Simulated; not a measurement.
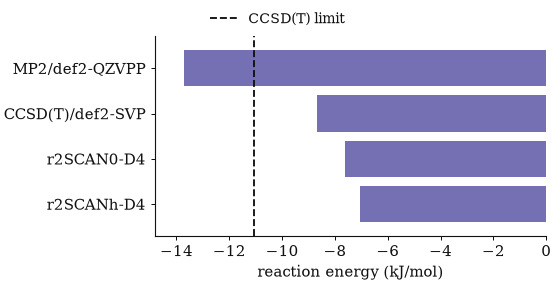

Electronic reaction energy of SiH₄SeS (S[SiH2][SeH]) + PH₃Se (P[SeH]) → SiPH₅Se₂ (P[Se][SiH2][SeH]) + H₂S (S) (SMILES in brackets) at several levels (functionals in def2-TZVPP unless a basis is named), isolated molecules at PBE0-D4 triple-zeta geometries, minima by their frequencies, no zero-point or thermal terms. The line is frozen-core CCSD(T) at the basis limit (MP2 extrapolated from triple and quadruple zeta, plus CCSD(T) less MP2 in a smaller set). The distance of MP2/def2-QZVPP and CCSD(T)/def2-SVP to the limit includes basis error.

### What do zero-point energy and temperature add?

Zero-point change −2.2 kJ/mol; at 298.15 K and 1 bar the CCSD(T) limit plus thermal terms gives an enthalpy of reaction of −10.2 and a free energy of −8.2 kJ/mol (harmonic PBE0-D4 modes, ideal gas).

### Give the values.

| level | kJ/mol | less CCSD(T) limit |
| --- | --- | --- |
| MP2/def2-QZVPP | −13.7 | −2.7 |
| CCSD(T)/def2-SVP | −8.7 | 2.4 |
| r2SCAN0-D4 | −7.6 | 3.5 |
| r2SCANh-D4 | −7.0 | 4.0 |
| CCSD(T) limit | −11.1 | 0.0 |

Known limits of this run: no scalar relativity up to krypton; outer-core shells are correlated without core-valence functions, which makes the correlated values less sure; one conformer of each flexible molecule.
